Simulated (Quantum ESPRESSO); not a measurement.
Band-structure run, with input and output: NiF (part 1 of 2)

NiF (F-43m, 2 atoms in the cell), computed with Kohn-Sham DFT of a periodic cell, PBE with D3(BJ), DFT+U, PseudoDojo 0.4.1 SR PBE standard, spin-polarised (Quantum ESPRESSO 7.5).

The structure was made by swapping elements on the sites of another compound; it need not be a known phase.

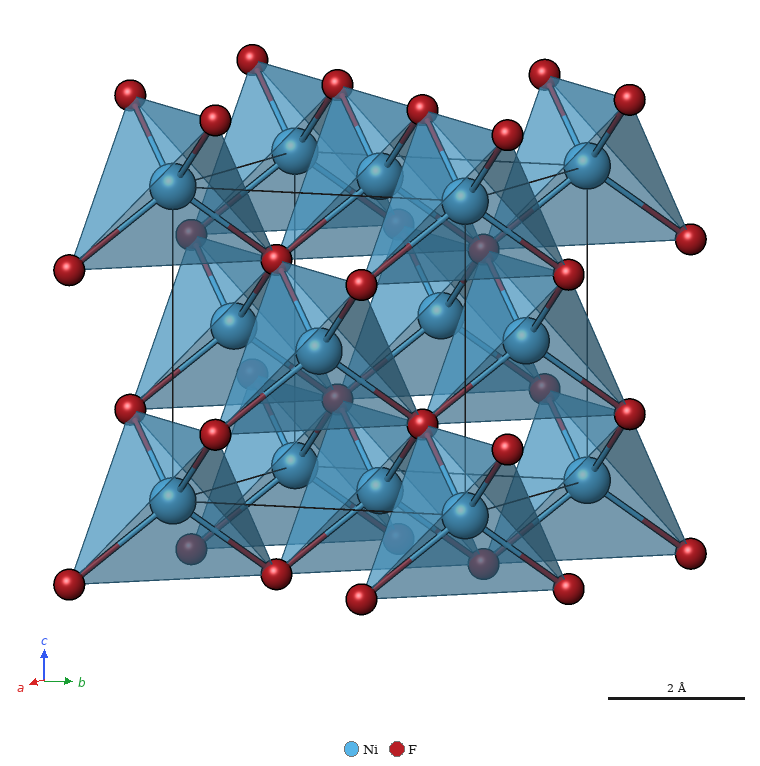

Figure 1. The structure as given in the input (polyhedral view of the cell 4 times as large as that of the calculation, set on its symmetry axes, seen slightly off an axis; polyhedra are completed across the faces of the cell). An atom can appear more than once, as a periodic image.

## Input file
```
&CONTROL
  calculation = 'scf'
  prefix = 'pwscf'
  outdir = './tmp'
  pseudo_dir = './pseudo'
  tprnfor = .true.
  tstress = .true.
  disk_io = 'low'
/
&SYSTEM
  ibrav = 0
  A = 3.30196463
  nat = 2
  ntyp = 2
  ecutwfc = 59
  nbnd = 22
  occupations = 'smearing'
  smearing = 'gaussian'
  degauss = 0.00367493
  nspin = 2
  starting_magnetization(1) = 0.0556
  starting_magnetization(2) = 0
  vdw_corr = 'grimme-d3'
  dftd3_version = 4
/
&ELECTRONS
  conv_thr = 4d-10
  electron_maxstep = 120
  mixing_beta = 0.3
/
ATOMIC_SPECIES
Ni    58.6934 Ni.upf
F     18.9984 F.upf
CELL_PARAMETERS alat
   0.0000000000    0.7071067809    0.7071067809
   0.7071067809    0.0000000000    0.7071067809
   0.7071067809    0.7071067809    0.0000000000
ATOMIC_POSITIONS alat
Ni     0.0000000000    0.0000000000    0.0000000000
F      1.0606601713    1.0606601713    1.0606601713
K_POINTS automatic
4 4 4 0 0 0
HUBBARD {ortho-atomic}
U Ni-3d 1.0
```

## File bands.in
```
&CONTROL
  calculation = 'bands'
  prefix = 'pwscf'
  outdir = './tmp'
  pseudo_dir = './pseudo'
  disk_io = 'low'
  verbosity = 'high'
/
&SYSTEM
  ibrav = 0
  A = 3.30196463
  nat = 2
  ntyp = 2
  ecutwfc = 59
  nbnd = 22
  occupations = 'smearing'
  smearing = 'gaussian'
  degauss = 0.00367493
  nspin = 2
  starting_magnetization(1) = 0.0556
  starting_magnetization(2) = 0
  vdw_corr = 'grimme-d3'
  dftd3_version = 4
/
&ELECTRONS
  conv_thr = 1d-08
  electron_maxstep = 120
  mixing_beta = 0.3
  diago_full_acc = .true.
/
ATOMIC_SPECIES
Ni    58.6934 Ni.upf
F     18.9984 F.upf
CELL_PARAMETERS alat
   0.0000000000    0.7071067809    0.7071067809
   0.7071067809    0.0000000000    0.7071067809
   0.7071067809    0.7071067809    0.0000000000
ATOMIC_POSITIONS alat
Ni     0.0000000000    0.0000000000    0.0000000000
F      1.0606601713    1.0606601713    1.0606601713
K_POINTS crystal
60
 0.0000000000  0.0000000000  0.0000000000 1
 0.0625000000  0.0000000000  0.0625000000 1
 0.1250000000  0.0000000000  0.1250000000 1
 0.1875000000  0.0000000000  0.1875000000 1
 0.2500000000  0.0000000000  0.2500000000 1
 0.3125000000  0.0000000000  0.3125000000 1
 0.3750000000  0.0000000000  0.3750000000 1
 0.4375000000  0.0000000000  0.4375000000 1
 0.5000000000  0.0000000000  0.5000000000 1
 0.5000000000  0.0625000000  0.5625000000 1
 0.5000000000  0.1250000000  0.6250000000 1
 0.5000000000  0.1875000000  0.6875000000 1
 0.5000000000  0.2500000000  0.7500000000 1
 0.4375000000  0.3125000000  0.7500000000 1
 0.3750000000  0.3750000000  0.7500000000 1
 0.3375000000  0.3375000000  0.6750000000 1
 0.3000000000  0.3000000000  0.6000000000 1
 0.2625000000  0.2625000000  0.5250000000 1
 0.2250000000  0.2250000000  0.4500000000 1
 0.1875000000  0.1875000000  0.3750000000 1
 0.1500000000  0.1500000000  0.3000000000 1
 0.1125000000  0.1125000000  0.2250000000 1
 0.0750000000  0.0750000000  0.1500000000 1
 0.0375000000  0.0375000000  0.0750000000 1
 0.0000000000  0.0000000000  0.0000000000 1
 0.0625000000  0.0625000000  0.0625000000 1
 0.1250000000  0.1250000000  0.1250000000 1
 0.1875000000  0.1875000000  0.1875000000 1
 0.2500000000  0.2500000000  0.2500000000 1
 0.3125000000  0.3125000000  0.3125000000 1
 0.3750000000  0.3750000000  0.3750000000 1
 0.4375000000  0.4375000000  0.4375000000 1
 0.5000000000  0.5000000000  0.5000000000 1
 0.5250000000  0.4500000000  0.5250000000 1
 0.5500000000  0.4000000000  0.5500000000 1
 0.5750000000  0.3500000000  0.5750000000 1
 0.6000000000  0.3000000000  0.6000000000 1
 0.6250000000  0.2500000000  0.6250000000 1
 0.5833333333  0.2500000000  0.6666666667 1
 0.5416666667  0.2500000000  0.7083333333 1
 0.5000000000  0.2500000000  0.7500000000 1
 0.5000000000  0.2857142857  0.7142857143 1
 0.5000000000  0.3214285714  0.6785714286 1
 0.5000000000  0.3571428571  0.6428571429 1
 0.5000000000  0.3928571429  0.6071428571 1
 0.5000000000  0.4285714286  0.5714285714 1
 0.5000000000  0.4642857143  0.5357142857 1
 0.5000000000  0.5000000000  0.5000000000 1
 0.4821428571  0.4821428571  0.5357142857 1
 0.4642857143  0.4642857143  0.5714285714 1
 0.4464285714  0.4464285714  0.6071428571 1
 0.4285714286  0.4285714286  0.6428571429 1
 0.4107142857  0.4107142857  0.6785714286 1
 0.3928571429  0.3928571429  0.7142857143 1
 0.3750000000  0.3750000000  0.7500000000 1
 0.6250000000  0.2500000000  0.6250000000 1
 0.5937500000  0.1875000000  0.5937500000 1
 0.5625000000  0.1250000000  0.5625000000 1
 0.5312500000  0.0625000000  0.5312500000 1
 0.5000000000  0.0000000000  0.5000000000 1
HUBBARD {ortho-atomic}
U Ni-3d 1.0
```

Machine: 1 thread of Intel Xeon (Granite Rapids), 16 GiB of memory available, shared host.

Command:
```bash
OMP_NUM_THREADS=1 pw.x -in pw.in > pw.out
OMP_NUM_THREADS=1 pw.x -in bands.in > bands.out
```

## What the program printed
```
This program is part of the open-source Quantum ESPRESSO suite
     for quantum simulation of materials; please cite
         "P. Giannozzi et al., J. Phys.:Condens. Matter 21 395502 (2009);
         "P. Giannozzi et al., J. Phys.:Condens. Matter 29 465901 (2017);
         "P. Giannozzi et al., J. Chem. Phys. 152 154105 (2020);
          URL
     in publications or presentations arising from this work. More details at

     Message from routine setup:
     using ibrav=0 with symmetry is DISCOURAGED, use correct ibrav instead

     G-vector sticks info
     --------------------
     sticks:   dense  smooth     PW     G-vecs:    dense   smooth      PW
     Sum         637     637    199                10489    10489    1807

     Using Slab Decomposition

     bravais-lattice index     =            0
     lattice parameter (alat)  =       6.2398  a.u.
     unit-cell volume          =     171.7904 (a.u.)^3
     number of atoms/cell      =            2
     number of atomic types    =            2
     number of electrons       =        25.00
     number of Kohn-Sham states=           22
     kinetic-energy cutoff     =      59.0000  Ry
     charge density cutoff     =     236.0000  Ry
     scf convergence threshold =      4.0E-10
     mixing beta               =       0.3000
     number of iterations used =            8  plain     mixing
     Exchange-correlation= PBE
                           (   1   4   3   4   0   0   0)
     Hubbard projectors: ortho-atomic
     Hubbard parameters of DFT+U (Dudarev formulation) in eV:
     U(Ni-3d) =  1.0000

     Internal variables: lda_plus_u =T, lda_plus_u_kind = 0

     Internal variables: orbital_resolved =F, hub_pot_fix =F, apply_U = F

     celldm(1)=   6.239809  celldm(2)=   0.000000  celldm(3)=   0.000000
     celldm(4)=   0.000000  celldm(5)=   0.000000  celldm(6)=   0.000000

     crystal axes: (cart. coord. in units of alat)
               a(1) = (   0.000000   0.707107   0.707107 )
               a(2) = (   0.707107   0.000000   0.707107 )
               a(3) = (   0.707107   0.707107   0.000000 )

     reciprocal axes: (cart. coord. in units 2 pi/alat)
               b(1) = ( -0.707107  0.707107  0.707107 )
               b(2) = (  0.707107 -0.707107  0.707107 )
               b(3) = (  0.707107  0.707107 -0.707107 )

     PseudoPot. # 1 for Ni read from file:
     Ni.upf
     Pseudo is Norm-conserving + core correction, Zval = 18.0
     Generated using ONCVPSP code by D. R. Hamann
     Using radial grid of 1372 points,  6 beta functions with:
                l(1) =   0
                l(2) =   0
                l(3) =   1
                l(4) =   1
                l(5) =   2
                l(6) =   2

     PseudoPot. # 2 for F  read from file:
     F.upf
     Pseudo is Norm-conserving + core correction, Zval =  7.0
     Generated using ONCVPSP code by D. R. Hamann
     Using radial grid of  832 points,  5 beta functions with:
                l(1) =   0
                l(2) =   0
                l(3) =   1
                l(4) =   1
                l(5) =   2

     atomic species   valence    mass     pseudopotential
     Ni               18.00    58.69340     Ni( 1.00)
     F                 7.00    18.99840     F ( 1.00)

     Starting magnetic structure
     atomic species   magnetization
     Ni              0.056
     F               0.000

     24 Sym. Ops. (no inversion) found

   Cartesian axes

     site n.     atom                  positions (alat units)
         1        Ni     tau(   1) = (   0.0000000   0.0000000   0.0000000  )
         2        F      tau(   2) = (   1.0606602   1.0606602   1.0606602  )

     --------------------------------------------
     DFT-D3 Dispersion Correction (3-body terms):
     --------------------------------------------
       Reference C6 values for interpolation:

         atom   Coordination number   C6
         F          0.000            19.38
         F          0.998            14.27
         Ni         0.000          1149.49
         Ni         1.794           356.66
         Ni         6.546           257.56
         Ni         6.292           283.75

       Values used:

         atom   Coordination number  R0_AB[au]  C6      C8
         Ni         3.569            3.162    356.66  29885.72
         F          3.094            2.173     14.27    244.15

         Molecular C6 ( Ry / a.u.^6 ) =       492.13

     number of k points=     8  Gaussian smearing, width (Ry)=  0.0037
                       cart. coord. in units 2pi/alat
        k(    1) = (   0.0000000   0.0000000   0.0000000), wk =   0.0156250
        k(    2) = (   0.1767767   0.1767767  -0.1767767), wk =   0.1250000
        k(    3) = (  -0.3535534  -0.3535534   0.3535534), wk =   0.0625000
        k(    4) = (   0.3535534   0.0000000   0.0000000), wk =   0.0937500
        k(    5) = (  -0.1767767  -0.5303301   0.5303301), wk =   0.3750000
        k(    6) = (   0.0000000  -0.3535534   0.3535534), wk =   0.1875000
        k(    7) = (  -0.7071068   0.0000000   0.0000000), wk =   0.0468750
        k(    8) = (  -0.7071068   0.3535534   0.0000000), wk =   0.0937500

     Dense  grid:    10489 G-vectors     FFT dimensions: (  32,  32,  32)

     Check: negative core charge=   -0.000012
     Generating pointlists ...
     new r_m :   0.2526 (alat units)  1.5762 (a.u.) for type    1
     new r_m :   0.2526 (alat units)  1.5762 (a.u.) for type    2

     Initial potential from superposition of free atoms

     starting charge      24.9998, renormalised to      25.0000

     STARTING HUBBARD OCCUPATIONS:

     =================== HUBBARD OCCUPATIONS ===================
     ------------------------ ATOM    1 ------------------------
     Tr[ns(  1)] (up, down, total) =   5.00000  3.00000  8.00000
     Atomic magnetic moment for atom   1 =   2.00000
     SPIN  1
     eigenvalues:
       1.000  1.000  1.000  1.000  1.000
     eigenvectors (columns):
       1.000  0.000  0.000  0.000  0.000
       0.000  1.000  0.000  0.000  0.000
       0.000  0.000  1.000  0.000  0.000
       0.000  0.000  0.000  1.000  0.000
       0.000  0.000  0.000  0.000  1.000
     occupation matrix ns (before diag.):
       1.000  0.000  0.000  0.000  0.000
       0.000  1.000  0.000  0.000  0.000
       0.000  0.000  1.000  0.000  0.000
       0.000  0.000  0.000  1.000  0.000
       0.000  0.000  0.000  0.000  1.000
     SPIN  2
     eigenvalues:
       0.600  0.600  0.600  0.600  0.600
     eigenvectors (columns):
       1.000  0.000  0.000  0.000  0.000
       0.000  1.000  0.000  0.000  0.000
       0.000  0.000  1.000  0.000  0.000
       0.000  0.000  0.000  1.000  0.000
       0.000  0.000  0.000  0.000  1.000
     occupation matrix ns (before diag.):
       0.600  0.000  0.000  0.000  0.000
       0.000  0.600  0.000  0.000  0.000
       0.000  0.000  0.600  0.000  0.000
       0.000  0.000  0.000  0.600  0.000
       0.000  0.000  0.000  0.000  0.600

     Number of occupied Hubbard levels =    8.0000

     Atomic wfc used for Hubbard projectors are orthogonalized

     Starting wfcs are   14 randomized atomic wfcs +    8 random wfcs

     Self-consistent Calculation

     iteration #  1     ecut=    59.00 Ry     beta= 0.30
     Davidson diagonalization with overlap
     ethr =  1.00E-02,  avg # of iterations =  6.5

     =================== HUBBARD OCCUPATIONS ===================
     ------------------------ ATOM    1 ------------------------
     Tr[ns(  1)] (up, down, total) =   4.97562  4.03063  9.00625
     Atomic magnetic moment for atom   1 =   0.94499
     SPIN  1
     eigenvalues:
       0.993  0.993  0.993  0.999  0.999
     eigenvectors (columns):
      -0.000 -0.000 -0.000  0.286 -0.958
      -0.295  0.647 -0.703 -0.000  0.000
      -0.389  0.591  0.707 -0.000 -0.000
       0.000  0.000  0.000 -0.958 -0.286
       0.873  0.482  0.077  0.000 -0.000
     occupation matrix ns (before diag.):
       0.999 -0.000  0.000  0.000  0.000
      -0.000  0.993 -0.000  0.000  0.000
       0.000 -0.000  0.993  0.000  0.000
       0.000  0.000  0.000  0.999 -0.000
       0.000  0.000  0.000 -0.000  0.993
     SPIN  2
     eigenvalues:
       0.710  0.710  0.710  0.951  0.951
     eigenvectors (columns):
      -0.000 -0.000 -0.000  0.458 -0.889
      -0.303  0.628 -0.717 -0.000 -0.000
      -0.389  0.605  0.695 -0.000 -0.000
       0.000  0.000  0.000 -0.889 -0.458
       0.870  0.489  0.061  0.000 -0.000
     occupation matrix ns (before diag.):
       0.951 -0.000  0.000  0.000  0.000
      -0.000  0.710 -0.000  0.000  0.000
       0.000 -0.000  0.710  0.000  0.000
       0.000  0.000  0.000  0.951 -0.000
       0.000  0.000  0.000 -0.000  0.710

     Number of occupied Hubbard levels =    9.0063

     Threshold (ethr) on eigenvalues was too large:
     Diagonalizing with lowered threshold

     Davidson diagonalization with overlap
     ethr =  8.60E-04,  avg # of iterations =  1.0

     total energy              =    -384.30922810 Ry
     estimated scf accuracy    <       0.21083518 Ry

     total magnetization       =     1.03 Bohr mag/cell
     absolute magnetization    =     1.05 Bohr mag/cell

     iteration #  2     ecut=    59.00 Ry     beta= 0.30
     Davidson diagonalization with overlap
     ethr =  8.43E-04,  avg # of iterations =  1.2

     total energy              =    -384.32205727 Ry
     estimated scf accuracy    <       0.03566244 Ry

     total magnetization       =     1.03 Bohr mag/cell
     absolute magnetization    =     1.09 Bohr mag/cell
```

Cost: the PBE+D3(BJ)+U band structure behind this (2 atoms in its input) needed 19 s (wall time) on one thread of Intel Xeon 6975P-C (Granite Rapids). The machine was shared, so the time is rough.
